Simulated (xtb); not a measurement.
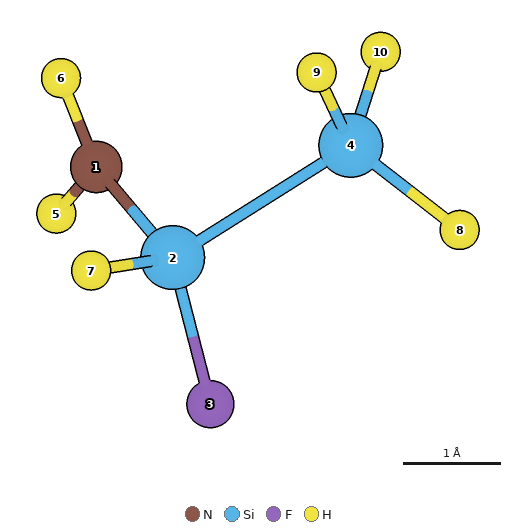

*The input geometry (ball-and-stick view, seen at a tilt; atoms are numbered from 1 in the order of the input).*

**Si2NH6F (charge +1): property calculation**

Si2NH6F, charge +1, multiplicity 2, computed with GFN1-xTB, ALPB solvent hexadecane (xtb 6.7.1).

The geometry is that of the parent species in another charge or spin state.

## Input
```python
from pathlib import Path
import subprocess as sp
from rdkit import Chem
from rdkit.Chem import AllChem

smiles = "N[SiH](F)[SiH3]"
m = Chem.AddHs(Chem.MolFromSmiles(smiles))
params = AllChem.ETKDGv3()
params.randomSeed = 598
AllChem.EmbedMolecule(m, params)
Path("conf.xyz").write_text(Chem.MolToXYZBlock(m))

cmd = ["xtb", "conf.xyz", "--etemp", "7000", "-c", "1", "--uhf", "1", "--alpb", "hexadecane", "--dipole", "--fod", "--gfn", "1"]
with open("xtb.out", "w") as log:
    sp.run(cmd, stdout=log, stderr=sp.DEVNULL)
print(open("xtb.out").read())
```

## File conf.xyz
```
10

N     -1.594297    0.414848   -0.511497
Si    -0.504269   -0.390087    0.585834
F     -0.850217   -2.041255    0.597745
Si     1.556445    0.010607   -0.216539
H     -2.459903   -0.051403   -0.775841
H     -1.556668    1.434058   -0.569420
H     -0.592041    0.169813    1.954783
H      2.447957   -1.131994   -0.029971
H      2.074721    1.144192    0.573167
H      1.478271    0.441222   -1.608260
```

Hardware: 1 thread of Arm Neoverse V1, 24 GiB of memory available, shared host.

Command:
```bash
python run_xtb.py
```

## What the program printed
```
* xtb version 6.7.1
   ID    Z sym.   atoms
    1    7 N      1
    2   14 Si     2, 4
    3    9 F      3
    4    1 H      5-10

           -------------------------------------------------
          |                Calculation Setup                |
           -------------------------------------------------

          program call               : xtb conf.xyz --etemp 7000 -c 1 --uhf 1 --alpb hexadecane --dipole --fod --gfn 1
          coordinate file            : conf.xyz
          omp threads                :                     1

           -------------------------------------------------
          |                 G F N 1 - x T B                 |
           -------------------------------------------------

      * Hamiltonian:
        H0-scaling (s, p, d)           1.850000    2.250000    2.000000
        zeta-weighting                 0.000000
      * Dispersion:
        s8                             2.400000
        a1                             0.630000
        a2                             5.000000
        s9                             0.000000
      * Repulsion:
        kExp                           1.500000
        rExp                           1.000000
      * Coulomb:
        alpha                          2.000000
        third order                    atomic
        anisotropic                    false
      * Halogen bond correction:
        rad-scale                      1.300000
        damping                        0.440000

      * Solvation model:               ALPB
        Solvent                        hexadecane
        Parameter file                 internal GFN1-xTB/ALPB
        Dielectric constant                1.8800E+00
        Reference state                gsolv [1 M gas/solution]
        Free energy shift                  4.2243E-03 Eh       2.6508E+00 kcal/mol
        Temperature                        2.9815E+02 K
        Density                            6.6000E-01 kg/L
        Solvent mass                       8.6180E+01 g/mol
        Interaction kernel             P16
        Born radius scaling (c1)           1.4378E+00
        Born radii integrator          GBOBC
        Born offset                        0.0000E+00 a0       0.0000E+00 AA
        H-bond correction              false
        Ion screening                  false
        Surface tension                    1.0000E-05 Eh       1.5569E+01 dyn/cm
        Grid points                               230 per atom

          ...................................................
          :                      SETUP                      :
          :.................................................:
          :  # basis functions                  40          :
          :  # atomic orbitals                  38          :
          :  # shells                           22          :
          :  # electrons                        25          :
          :  # halogen bonds                     0          :
          :  max. iterations                   250          :
          :  Hamiltonian                  GFN1-xTB          :
          :  restarted?                      false          :
          :  GBSA solvation                   true          :
          :  PC potential                    false          :
          :  electronic temp.         7000.0000000     K    :
          :  accuracy                    1.0000000          :
          :  -> integral cutoff          0.2500000E+02      :
          :  -> integral neglect         0.1000000E-07      :
          :  -> SCF convergence          0.1000000E-05 Eh   :
          :  -> wf. convergence          0.2000000E-04 e    :
          :  Broyden damping             0.4000000          :
          :  net charge                          1          :
          :  unpaired electrons                  1          :
          ...................................................

 iter      E             dE          RMSdq      gap      omega  full diag
   1    -15.0163303 -0.150163E+02  0.613E+00    4.10       0.0  T
   2    -15.0559132 -0.395828E-01  0.374E+00    3.99       1.0  T
   3    -15.0485205  0.739262E-02  0.112E+00    3.70       1.0  T
   4    -15.0605457 -0.120252E-01  0.450E-01    3.94       1.0  T
   5    -15.0615729 -0.102716E-02  0.800E-02    3.91       1.0  T
   6    -15.0615758 -0.285254E-05  0.296E-02    3.91       1.1  T
   7    -15.0615764 -0.605925E-06  0.144E-02    3.91       2.2  T
   8    -15.0615804 -0.403886E-05  0.260E-03    3.91      12.2  T
   9    -15.0615804 -0.219205E-07  0.321E-04    3.91      98.4  T
  10    -15.0615804 -0.724075E-09  0.960E-05    3.91     329.4  T
  11    -15.0615804 -0.502851E-10  0.401E-05    3.91     788.8  T

   *** convergence criteria satisfied after 11 iterations ***

         #    Occupation            Energy/Eh            Energy/eV
      -------------------------------------------------------------
         1        2.0000           -0.9362823             -25.4775
       ...           ...                  ...                  ...
         7        1.9958           -0.6429768             -17.4963
         8        1.9930           -0.6316160             -17.1871
         9        1.9709           -0.5994853             -16.3128
        10        1.9269           -0.5780926             -15.7307
        11        1.9184           -0.5754519             -15.6588
        12        1.8116           -0.5543729             -15.0853
        13        1.3287           -0.5096937             -13.8695 (HOMO)
        14        0.0318           -0.3660675              -9.9612 (LUMO)
        15        0.0252           -0.3607597              -9.8168
        16        0.0016           -0.2988152              -8.1312
        17        0.0009           -0.2859306              -7.7806
        18        0.0004           -0.2678329              -7.2881
       ...           ...                  ...                  ...
        38                          1.6562563              45.0690
      -------------------------------------------------------------
                  HL-Gap            0.1436262 Eh            3.9083 eV
             Fermi-level           -0.4817509 Eh          -13.1091 eV

 SCC (total)                   0 d,  0 h,  0 min,  0.008 sec
 SCC setup                      ...        0 min,  0.000 sec (  2.395%)
 Dispersion                     ...        0 min,  0.000 sec (  0.277%)
 classical contributions        ...        0 min,  0.000 sec (  0.100%)
 integral evaluation            ...        0 min,  0.002 sec ( 21.946%)
 iterations                     ...        0 min,  0.003 sec ( 35.502%)
 molecular gradient             ...        0 min,  0.003 sec ( 38.008%)
 printout                       ...        0 min,  0.000 sec (  1.615%)

         :::::::::::::::::::::::::::::::::::::::::::::::::::::
         ::                     SUMMARY                     ::
         :::::::::::::::::::::::::::::::::::::::::::::::::::::
         :: total energy             -14.961147844400 Eh    ::
         :: w/o Gsasa/hb/shift       -14.959454308759 Eh    ::
         :: gradient norm              0.083233327907 Eh/a0 ::
         :: HOMO-LUMO gap              3.908267878158 eV    ::
         ::.................................................::
         :: SCC energy               -15.061580424983 Eh    ::
         :: -> electrostatic           0.109263397225 Eh    ::
         :: -> Gsolv                  -0.042736380515 Eh    ::
         ::    -> Gelec               -0.041042844874 Eh    ::
         ::    -> Gsasa               -0.005917874856 Eh    ::
         ::    -> Ghb                  0.000000000000 Eh    ::
         ::    -> Gshift               0.004224339215 Eh    ::
         :: repulsion energy           0.103581657026 Eh    ::
         :: dispersion energy         -0.003149076443 Eh    ::
         :: halogen bond corr.         0.000000000000 Eh    ::
         :: add. restraining           0.000000000000 Eh    ::
         :: total charge               1.000000000000 e     ::
         :::::::::::::::::::::::::::::::::::::::::::::::::::::

           -------------------------------------------------
          |                Property Printout                |
           -------------------------------------------------

    * Orbital Energies and Occupations

         #    Occupation            Energy/Eh            Energy/eV
      -------------------------------------------------------------
         1        2.0000           -0.9362823             -25.4775
         2        2.0000           -0.8649798             -23.5373
         3        2.0000           -0.7668892             -20.8681
         4        1.9997           -0.6997314             -19.0407
         5        1.9990           -0.6741642             -18.3449
         6        1.9961           -0.6443878             -17.5347
         7        1.9958           -0.6429768             -17.4963
         8        1.9930           -0.6316160             -17.1871
         9        1.9709           -0.5994853             -16.3128
        10        1.9269           -0.5780926             -15.7307
        11        1.9184           -0.5754519             -15.6588
        12        1.8116           -0.5543729             -15.0853
        13        1.3287           -0.5096937             -13.8695 (HOMO)
        14        0.0318           -0.3660675              -9.9612 (LUMO)
        15        0.0252           -0.3607597              -9.8168
        16        0.0016           -0.2988152              -8.1312
        17        0.0009           -0.2859306              -7.7806
        18        0.0004           -0.2678329              -7.2881
        19        0.0001           -0.2301133              -6.2617
        20        0.0000           -0.2041234              -5.5545
        21        0.0000           -0.1728472              -4.7034
        22        0.0000           -0.1673635              -4.5542
        23        0.0000           -0.1658822              -4.5139
        24        0.0000           -0.1642177              -4.4686
       ...           ...                  ...                  ...
        38                          1.6562563              45.0690
      -------------------------------------------------------------
                  HL-Gap            0.1436262 Eh            3.9083 eV
             Fermi-level           -0.4817509 Eh          -13.1091 eV

  Mulliken/CM5 charges         n(s)   n(p)   n(d)
     1     -0.38727 -0.78830   1.455  3.932  0.000
     2      0.55637  0.47328   1.189  1.329  0.926
     3     -0.21028 -0.19222   1.778  5.433  0.000
     4      0.43104  0.17872   1.379  1.704  0.486
     5      0.28501  0.47370   0.715  0.000  0.000
     6      0.26790  0.45522   0.732  0.000  0.000
     7      0.05518  0.14104   0.945  0.000  0.000
     8      0.00956  0.09552   0.990  0.000  0.000
     9     -0.00679  0.07665   1.007  0.000  0.000
    10     -0.00072  0.08640   1.001  0.000  0.000

NFOD :     0.8692

 Loewdin FODpop      n(s)   n(p)   n(d)
     1      0.1920   0.003  0.189  0.000
     2      0.2057   0.009  0.120  0.076
     3      0.0249   0.001  0.024  0.000
     4      0.2527   0.002  0.194  0.056
     5      0.0034   0.003  0.000  0.000
     6      0.0024   0.002  0.000  0.000
     7      0.0588   0.059  0.000  0.000
     8      0.0441   0.044  0.000  0.000
     9      0.0441   0.044  0.000  0.000
    10      0.0411   0.041  0.000  0.000

Wiberg/Mayer (AO) data.
largest (>0.10) Wiberg bond orders for each atom

 ---------------------------------------------------------------------------
     #   Z sym  total        # sym  WBO       # sym  WBO       # sym  WBO
 ---------------------------------------------------------------------------
     1   7      3.062 --     2      1.217     6      0.878     5      0.865
     2  14      4.177 --     3      1.248     1      1.217     7      0.796
                             4      0.735
     3   9      1.315 --     2      1.248
     4  14      3.363 --    10      0.833     8      0.830     9      0.826
                             2      0.735
     5   1      0.912 --     1      0.865
     6   1      0.923 --     1      0.878
     7   1      0.891 --     2      0.796
     8   1      0.909 --     4      0.830
     9   1      0.907 --     4      0.826
    10   1      0.913 --     4      0.833
 ---------------------------------------------------------------------------

Topologies differ in total number of bonds
Writing topology from bond orders to xtbtopo.mol

 dipole moment from electron density (au)
     X       Y       Z
  -0.1772   0.8700   0.0474  total (Debye):    2.260

 cube_pthr     :   0.050
 cube_step     :   0.400
 cube_boundoffset     :   3.000
 non-zero P (%):   0.732   nmat:       6
 Grid Boundaries (x y z) :
   7.6259682948474801        5.7099768668209396        6.6940045030639181
  -7.6485429631321953       -6.8574129005120970       -6.0391709371820692
 Total # of points       39936
 writing fod.cub
 N    (numint) :  0.290
cpu  time for cube

           -------------------------------------------------
          | TOTAL ENERGY              -14.961147844400 Eh   |
          | GRADIENT NORM               0.083233327907 Eh/α |
          | HOMO-LUMO GAP               3.908267878158 eV   |
           -------------------------------------------------

------------------------------------------------------------------------
------------------------------------------------------------------------
 total:
 *  cpu-time:     0 d,  0 h,  0 min,  0.069 sec
 * ratio c/w:     1.000 speedup
 SCF:
 *  cpu-time:     0 d,  0 h,  0 min,  0.008 sec
 * ratio c/w:     1.000 speedup
```

## File fod
```
0.19198748
    0.20567026
    0.02491722
    0.25268449
    0.00337180
    0.00243051
    0.05875073
    0.04408482
    0.04413570
    0.04112400
```

## Key numbers

```tsv
quantity	value
outcome	converged
electrons treated	25
total energy	−14.961148 hartree
dispersion energy	−0.003149 hartree
solvation energy	−0.042736 hartree
basis functions	40
peak memory	0.08 GiB
```

## Remarks

Settings noted for this run: method = gfn1-xtb; task = fod; x = {"etemp": 7000}; partner = cation; sm = ALPB; solvent = hexadecane. These settings are looser than, or depart from, a standard set-up, so the numbers are not reference values for this system.
